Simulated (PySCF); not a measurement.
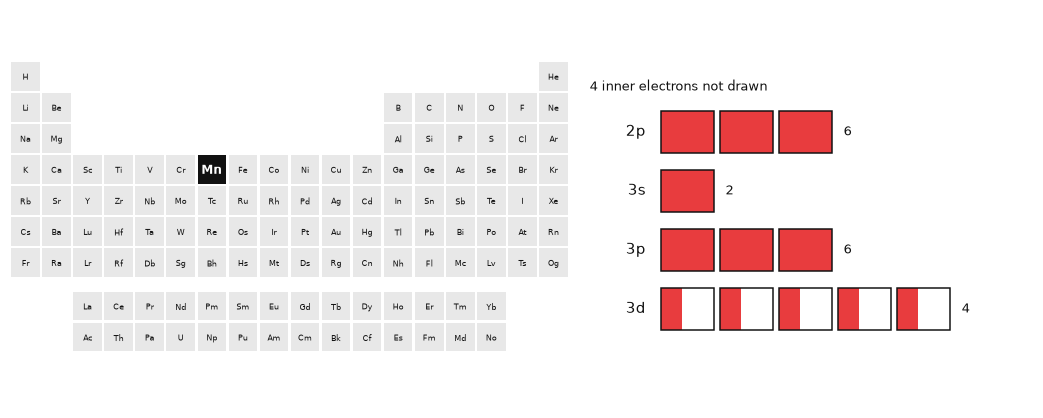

*Left, the place of manganese in the periodic table; right, the outer shells of the nominal configuration: a box for each of the 2l + 1 orbitals, shaded by the share of the shell that is filled, with the electron count at the right.*

## Mn³⁺: atomic calculation

System: Mn³⁺, configuration 1s2 2s2 2p6 3s2 3p6 3d4, multiplicity 5.
Method: unrestricted PBE0, ANO-RCC-VTZP, spin-free X2C-1e, Gaussian nucleus (PySCF).

**Input**
```python
from pyscf import gto, scf, dft, mp, cc
import basis_set_exchange as bse
mol = gto.M(atom="Mn 0 0 0", charge=3, spin=4, symmetry="D2h",
            basis=gto.basis.parse(bse.get_basis("ANO-RCC-VTZP", elements=["Mn"], fmt="nwchem")),
            nucmod="G")
mf = dft.UKS(mol, xc="PBE0").sfx2c1e()
mf.irrep_nelec = {'Ag': (4, 3), 'B1g': (1, 0), 'B2g': (1, 0), 'B3g': (1, 0), 'B1u': (2, 2), 'B2u': (2, 2), 'B3u': (2, 2)}
mf.kernel()
```

The script is an equivalent of what the driver set up; the driver started from orbitals of its own, so the log can be shorter than this script's would be, and it computed the properties (radii, ⟨L²⟩, response) afterwards. It held the occupations shell by shell, which the script's counts by irreducible representation don't always enforce.

Hardware: 1 CPU thread, shared host.

**Output (extracts)**
```
damping factor = 0
level_shift factor = 0
DIIS = <class 'pyscf.scf.diis.CDIIS'>
diis_start_cycle = 1
diis_space = 10
diis_damp = 0
SCF conv_tol = 1e-09
SCF conv_tol_grad = None
number electrons alpha = 13  beta = 9
XC functionals = PBE0
    C. Adamo and V. Barone.,  J. Chem. Phys. 110, 6158 (1999)
    M. Ernzerhof and G. E. Scuseria.,  J. Chem. Phys. 110, 5029 (1999)
cycle= 1 E= -1156.23985136485  delta_E= -0.00591  |g|= 0.016  |ddm|= 0.0511
cycle= 2 E= -1156.23988797047  delta_E= -3.66e-05  |g|= 0.00167  |ddm|= 0.00402
cycle= 3 E= -1156.23988846013  delta_E= -4.9e-07  |g|= 0.000468  |ddm|= 0.000564
cycle= 4 E= -1156.23988848631  delta_E= -2.62e-08  |g|= 0.000248  |ddm|= 0.000183
cycle= 5 E= -1156.23988849654  delta_E= -1.02e-08  |g|= 5.03e-06  |ddm|= 6.96e-05
cycle= 6 E= -1156.23988849655  delta_E= -1.07e-11  |g|= 8.59e-07  |ddm|= 4.51e-06
converged SCF energy = -1156.23988849655  <S^2> = 6.0005948  2S+1 = 5.0002379
```

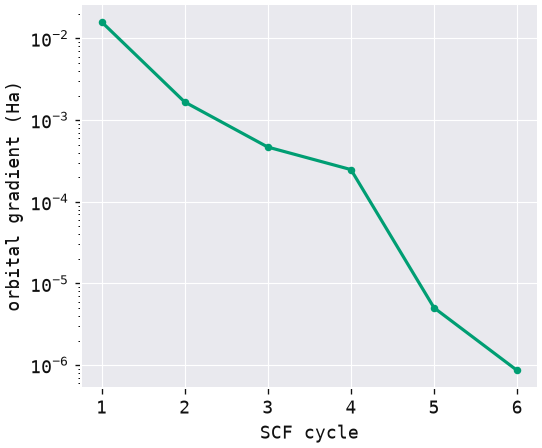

*Convergence: orbital gradient against the SCF cycle.*

The residual falls at every step. It goes from 0.016 to 8.6×10⁻⁷ in 6 steps.

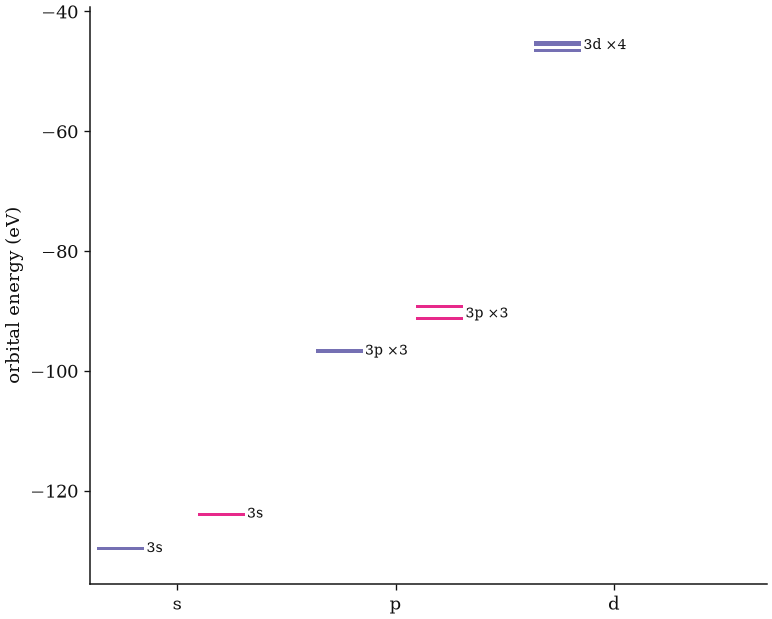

*Orbital energies of the mean field, from the top down to −129.7 eV, by angular momentum, α spin at the left of each column and β at the right; ×n counts the orbitals under one label.*

The highest filled orbital is 3d α at −45.1 eV, the lowest empty one d α at −39.8 eV.

**Results in brief**

- outcome: converged
- total energy: −1156.2399 hartree
- ⟨S²⟩: 6.001
- ⟨L²⟩: 6.01
- static polarisability: 1.97 bohr³
- C₆ of the like pair: 4.95 hartree bohr⁶
- SCF iterations: 6
- CPU time: 5.3 s (integrals apart)
